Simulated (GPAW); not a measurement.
**Run report: CH$_{5}$OSi (charge −1), calculation of the molecule and its ions (part 1 of 2)**

CH$_{5}$OSi, charge −1, SMILES CO[SiH2-], computed with OLYP/real-space grid, RKS, scalar-relativistic datasets (GPAW 26.7.0).

The geometry comes from this level: GFN2-xTB.

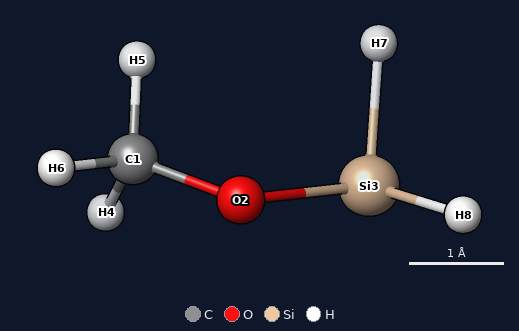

Fig. 1: The input geometry (ball-and-stick view, seen at a tilt; atoms are numbered from 1 in the order of the input).

The input (ipea.py):
```python
from ase.io import read
from gpaw import GPAW, setup_paths
from gpaw.atom.configurations import parameters
from gpaw.atom.generator import Generator

# Structure
mol = read('run.sdf')
mol.set_cell([15.0, 15.0, 15.0])
mol.center()

# No datasets are shipped for this functional: make them
for symbol in ['C', 'H', 'O', 'Si']:
    Generator(symbol, xcname='GGA_X_OPTX+GGA_C_LYP', scalarrel=True, nofiles=True, txt=None).run(**parameters[symbol])
setup_paths.insert(0, '.')

energies = {}
for name, charge, unpaired in [('start', -1, 0), ('oxidised', 0, 1)]:
    mol.set_initial_magnetic_moments([unpaired / len(mol)] * len(mol))
    calculator = GPAW(mode='fd',
                      charge=charge,
                      symmetry='off',
                      h=0.2,
                      maxiter=120,
                      occupations={'name': 'fermi-dirac', 'width': 0.0, 'fixmagmom': unpaired > 0},
                      xc='GGA_X_OPTX+GGA_C_LYP',
                      txt='-')
    mol.calc = calculator
    energies[name] = mol.get_potential_energy()
    print(f'{name:10} {energies[name]:12.5f} eV')

ip = energies['oxidised'] - energies['start']
print(f'Vertical IP             {ip:.3f} eV')
```

File run.sdf:
```

     RDKit          3D

  8  7  0  0  0  0  0  0  0  0999 V2000
   -0.4971    0.9567   -0.2170 C   0  0  0  0  0  0  0  0  0  0  0  0
   -0.5995   -0.2119    0.4346 O   0  0  0  0  0  0  0  0  0  0  0  0
    0.4718   -1.4562   -0.1791 Si  0  0  0  0  0  3  0  0  0  0  0  0
   -0.7574    0.8670   -1.2920 H   0  0  0  0  0  0  0  0  0  0  0  0
    0.5289    1.3760   -0.1873 H   0  0  0  0  0  0  0  0  0  0  0  0
   -1.1721    1.7090    0.2295 H   0  0  0  0  0  0  0  0  0  0  0  0
    1.8075   -0.8536    0.2454 H   0  0  0  0  0  0  0  0  0  0  0  0
    0.2180   -2.3871    0.9659 H   0  0  0  0  0  0  0  0  0  0  0  0
  2  1  1  0
  3  2  1  0
  4  1  1  0
  5  1  1  0
  6  1  1  0
  7  3  1  0
  8  3  1  0
M  CHG  1   3  -1
M  END
$$$$
```

Launch command:
```bash
python ipea.py
```

The program's output:
```
__  _  _
 | _ |_)|_||  |
 |__||  | ||/\| - 26.7.0

units:  Angstrom and eV
cores:  1
OpenMP: False

Versions:
  Python: 3.12.14
  ASE:    3.29.0
  Numpy:  2.5.5
  Scipy:  1.18.1
  Libxc:  7.0.0

Input parameters:
  mode=FD(),
  charge=-1,
  h=0.2,
  maxiter=120,
  occupations=Occupations(name='fermi-dirac', width=0.0, fixmagmom=False),
  symmetry=Symmetry(point_group=False, time_reversal=False),
  xc=XC(name='GGA_X_OPTX+GGA_C_LYP')

Diagonalizing LCAO Hamiltonian
Converting LCAO to fd mode
          .------------------------------------.
         /|                                    |
        / |                                    |
       /  |                                    |
      /   |                                    |
     /    |                                    |
    /     |                                    |
   /      |                                    |
  /       |                                    |
 *        |                                    |
 |        |                                    |
 |        |                                    |
 |        |           H                        |
 |        |           OH  HH                   |
 |        |           H Si                     |
 |        |                                    |
 |        |                                    |
 |        |                                    |
 |        .------------------------------------.
 |       /                                    /
 |      /                                    /
 |     /                                    /
 |    /                                    /
 |   /                                    /
 |  /                                    /
 | /                                    /
 |/                                    /
 *------------------------------------*

Atoms  # Å, Bohr magnetons
|   | symbol |        x |        y |        z |    initial magnetic moments |
|---|--------|----------|----------|----------|-----------------------------|
| 0 |      C | 6.685200 | 8.795750 | 7.446050 | ( 0.0000,  0.0000,  0.0000) |
| 1 |      O | 6.582800 | 7.627150 | 8.097650 | ( 0.0000,  0.0000,  0.0000) |
| 2 |     Si | 7.654100 | 6.382850 | 7.483950 | ( 0.0000,  0.0000,  0.0000) |
| 3 |      H | 6.424900 | 8.706050 | 6.371050 | ( 0.0000,  0.0000,  0.0000) |
| 4 |      H | 7.711200 | 9.215050 | 7.475750 | ( 0.0000,  0.0000,  0.0000) |
| 5 |      H | 6.010200 | 9.548050 | 7.892550 | ( 0.0000,  0.0000,  0.0000) |
| 6 |      H | 8.989800 | 6.985450 | 7.908450 | ( 0.0000,  0.0000,  0.0000) |
| 7 |      H | 7.400300 | 5.451950 | 8.628950 | ( 0.0000,  0.0000,  0.0000) |

Unit cell  # Å
| periodic |         x |         y |         z |   lengths |    angles |
|----------|-----------|-----------|-----------|-----------|-----------|
|       no | 15.000000 |  0.000000 |  0.000000 | 15.000000 | 90.000000 |
|       no |  0.000000 | 15.000000 |  0.000000 | 15.000000 | 90.000000 |
|       no |  0.000000 |  0.000000 | 15.000000 | 15.000000 | 90.000000 |

Number of symmetries: 1
Symmetry operations  # r_c * U_cc + t_c -> r_c
|   | kind |            matrix            |
|---|------|------------------------------|
| 0 |  E   |  1, 0, 0,  0, 1, 0,  0, 0, 1 |

BZ-sampling:
  Number of BZ points: 1
  Number of IBZ points: 1

  Monkhorst-Pack size: [1, 1, 1]
  Monkhorst-Pack shift: [0, 0, 0]

K-points  # in reciprocal-cell coordinates
|   |                                coordinates |     weight |
|---|--------------------------------------------|------------|
| 0 | (  0.00000000,   0.00000000,   0.00000000) | 1.00000000 |

Uniform wave function grid shape: (np.int64(75), np.int64(75), np.int64(75))
Spin-components: 1 (collinear spins)
Bands:           16
Projectors:      30
Spin-degeneracy: 2
Datatype:        float64

  Storage: CPU
  Wave functions: 54_000_000 bytes (54_000_000 per core)

Parallelization:
  kpt:    1
  domain: 1
  band:   1

Density:
  Valence electrons: 19.0
  Components: 1
  Grid points: [76 76 76]
  Charge: -1.0  # |e|

Potential:
  Grid points: [76 76 76]

species:
  C:
    name:    Carbon
    Z:       6.0
    valence: 4
    core:    2
    charge:  0.0  # [|e|]
    file:    C.GGA_X_OPTX+GGA_C_LYP
    compensation charges:
      type: gauss
      rc: 0.20  # [Å]
      lmax: 2
    cutoffs:
      filter: 1.14  # [Å]
      core: 1.14  # [Å]
    projectors
    | kind |    occ | energy [eV] | rcut [Å] |
    |------|--------|-------------|----------|
    |   2s |  2.000 |     -13.806 |    0.635 |
    |   2p |  2.000 |      -5.153 |    0.635 |
    |    s |        |      13.405 |    0.635 |
    |    p |        |      22.059 |    0.635 |
    |    d |        |       0.000 |    0.635 |

    Using partial waves for C as LCAO basis

  O:
    name:    Oxygen
    Z:       8.0
    valence: 6
    core:    2
    charge:  0.0  # [|e|]
    file:    O.GGA_X_OPTX+GGA_C_LYP
    compensation charges:
      type: gauss
      rc: 0.21  # [Å]
      lmax: 2
    cutoffs:
      filter: 1.17  # [Å]
      core: 0.83  # [Å]
    projectors
    | kind |    occ | energy [eV] | rcut [Å] |
    |------|--------|-------------|----------|
    |   2s |  2.000 |     -24.147 |    0.688 |
    |   2p |  4.000 |      -8.970 |    0.598 |
    |    s |        |       3.065 |    0.688 |
    |    p |        |      18.241 |    0.598 |
    |    d |        |       0.000 |    0.619 |

    Using partial waves for O as LCAO basis

  Si:
    name:    Silicon
    Z:       14.0
    valence: 4
    core:    10
    charge:  0.0  # [|e|]
    file:    Si.GGA_X_OPTX+GGA_C_LYP
    compensation charges:
      type: gauss
      rc: 0.33  # [Å]
      lmax: 2
    cutoffs:
      filter: 1.86  # [Å]
      core: 2.06  # [Å]
    projectors
    | kind |    occ | energy [eV] | rcut [Å] |
    |------|--------|-------------|----------|
    |   3s |  2.000 |     -10.661 |    1.058 |
    |   3p |  2.000 |      -3.938 |    1.058 |
    |    s |        |      16.550 |    1.058 |
    |    p |        |      23.273 |    1.058 |
    |    d |        |       0.000 |    1.058 |

    Using partial waves for Si as LCAO basis

  H:
    name:    Hydrogen
    Z:       1.0
    valence: 1
    core:    0
    charge:  0.0  # [|e|]
    file:    H.GGA_X_OPTX+GGA_C_LYP
    compensation charges:
      type: gauss
      rc: 0.15  # [Å]
      lmax: 2
    cutoffs:
      filter: 0.85  # [Å]
      core: 0.53  # [Å]
    projectors
    | kind |    occ | energy [eV] | rcut [Å] |
    |------|--------|-------------|----------|
    |   1s |  1.000 |      -6.487 |    0.476 |
    |    s |        |      20.724 |    0.476 |
    |    p |        |       0.000 |    0.476 |

    Using partial waves for H as LCAO basis

Reference energy: -11025.062833  # eV

eigensolver:
  PPCG
  Converge bands: occupied
  niter=2

density mixing:
  MSR1-Mixer
  Pratt-step length: 0.05
  Maximum mixing coefficient: 0.75
  Old densities: 10
  SVD Regularization: 0.005
  Good broyden scale: 1.0
  Trust region scale: 1.0
  Backstep threshold: 4.0
  History deletion threshold: 6.0
  Fourier metric: weight=20.0, sigma=0.015

occupation numbers:
  # Zero width

FastPoissonSolver using
    Stencil: 6*3+1=19 point O(h^6) finite-difference Laplacian
    FFT axes: []
    FST axes: [np.int64(0), np.int64(1), np.int64(2)]

xc functional:
  name: GGA_X_OPTX+GGA_C_LYP with 2 nearest neighbor stencil
interpolation: tri-quintic # 5. degree polynomial

Initialization done in: 20.162 s

convergence criteria:
- Maximum [total energy] change in last 3 cyles: 0.0005 eV / valence electron
- Maximum integral of absolute [dens]ity change: 0.0001 electrons / valence electron
- Maximum integral of absolute [eigenst]ate change: 4e-08 eV^2 / valence electron
maximum number of iterations: 120

SCF iterations
|iter     |     time |      energy | eigst |  dens |
|---------|----------|-------------|-------|-------|
|iter:   1| 00:00:26 |  -38.840993 | +1.11 |       |
|iter:   2| 00:00:34 |  -38.765663 | -0.04 | -0.70 |
|iter:   3| 00:00:43 |  -37.776644 | +0.24 | -0.73 |
|iter:   4| 00:00:52 |  -37.792819 | -0.05 | -1.30 |
|iter:   5| 00:01:01 |  -37.798306 | -0.83 | -1.68 |
|iter:   6| 00:01:10 |  -37.804265 | -1.45 | -1.90 |
|iter:   7| 00:01:19 |  -37.806237c| -1.94 | -2.33 |
|iter:   8| 00:01:29 |  -37.806924c| -2.29 | -2.68 |
|iter:   9| 00:01:39 |  -37.807233c| -2.62 | -3.20 |
|iter:  10| 00:01:48 |  -37.807381c| -2.92 | -3.46 |
|iter:  11| 00:01:58 |  -37.807453c| -3.22 | -3.61 |
|iter:  12| 00:02:07 |  -37.807488c| -3.49 | -3.85 |
|iter:  13| 00:02:17 |  -37.807506c| -3.79 | -4.18c|
|iter:  14| 00:02:27 |  -37.807514c| -4.05 | -4.35c|
|iter:  15| 00:02:36 |  -37.807519c| -4.34 | -4.64c|
|iter:  16| 00:02:46 |  -37.807522c| -4.61 | -4.58c|
|iter:  17| 00:02:57 |  -37.807522c| -4.88 | -4.48c|
|iter:  18| 00:03:09 |  -37.807527c| -5.12 | -4.53c|
|iter:  19| 00:03:19 |  -37.807526c| -5.38 | -4.14c|
|iter:  20| 00:03:28 |  -37.807527c| -5.65 | -4.18c|
|iter:  21| 00:03:40 |  -37.807524c| -5.86 | -4.12c|
|iter:  22| 00:03:51 |  -37.807525c| -6.15 | -4.33c|
|iter:  23| 00:04:01 |  -37.807525c| -6.46 | -4.20c|
|iter:  24| 00:04:11 |  -37.807524c| -6.73 | -4.21c|
|iter:  25| 00:04:21 |  -37.807522c| -6.81 | -4.25c|
|iter:  26| 00:04:30 |  -37.807521c| -7.02 | -4.53c|
|iter:  27| 00:04:40 |  -37.807518c| -6.97 | -4.66c|
|iter:  28| 00:04:50 |  -37.807519c| -7.30 | -5.02c|
|iter:  29| 00:04:57 |  -37.807519c| -7.75c| -5.32c|

Converged in 29 steps
SCF loop duration: 276.682 s (9.541 s/step)
Energy contributions relative to reference atoms: (reference = -11025.062833)

Energy contributions:
  Kinetic:          48.549377
  Coulomb:         -47.043617
  Zero:              0.719109
  External:          0.000000
  Xc:              -40.032388
  Entropy:           0.000000
  Spinorbit:         0.000000
  ----------------------------
  Free energy:     -37.807519
  Extrapolated:    -37.807519

dipole moment: (-7.485616, -6.540851, -7.395672)  # |e|*Ang
```

Run time: the GPAW run behind this (8 atoms in its input) took 10 min of wall time on one thread of AMD EPYC (Zen 3). The host was shared with other jobs.
